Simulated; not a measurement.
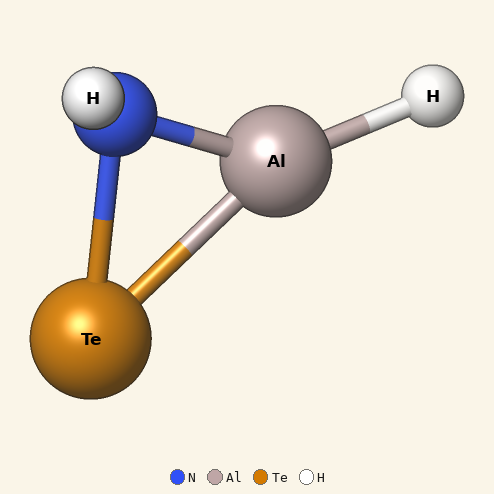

Geometry: moved along internal coordinates away from the minimum. Properties computed with RHF-CCSD(T), frozen core with filled d shells/def2-TZVPP, core potentials on Te.

### Give the T1 diagnostic at this level.

0.018.

The run behind this (5 atoms in its input) took 14 s (wall time) on 2 threads (processor not recorded). The program was a development build.
